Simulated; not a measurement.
# States layer by layer in V₂NO₂ MXene bilayer

The density of states of V₂NO₂ MXene bilayer, projected onto the atoms of each layer (LDA+U, 18 × 18 k-points in the plane). Symbols along the top name the layers, the dashed line is the Fermi level. The brightest or darkest 1 % of values share one colour.

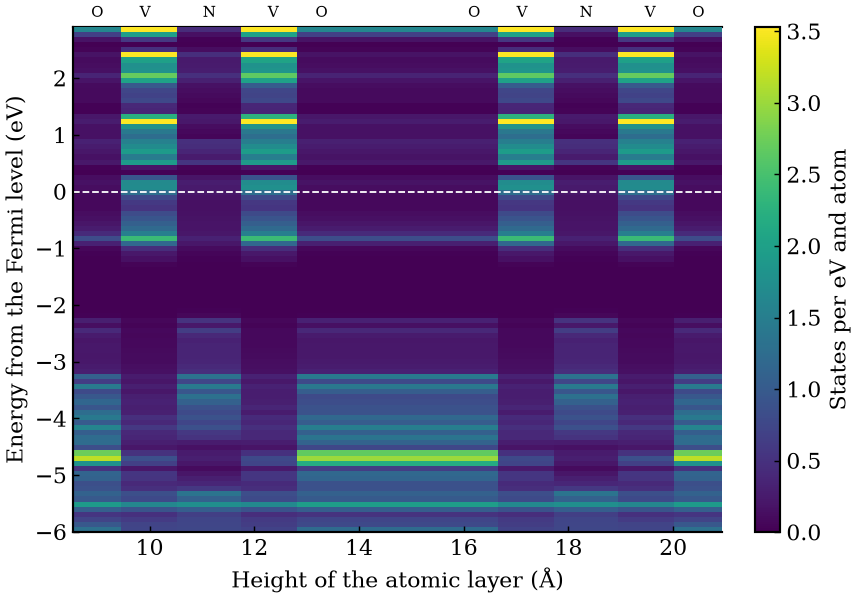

Within 1 eV of the Fermi level the V layers at 9.9, 12.4, 17.1 and 19.6 Å have the most states, 1.21 per eV and atom, and the O layers at 9.0, 13.3, 16.2 and 20.5 Å the fewest, 0.20. Only some of the empty bands were computed, so the map stops below the last of them and may lack states near its top. Whether such a sheet can be made isn't tested here.

The run (SCF, bands and DOS, LDA+U, spin-polarised, V2NO2, 10 atoms, k-mesh 18×18×1, cutoff 420 eV) took 14 min on 4 threads of Arm Neoverse V1, shared host.
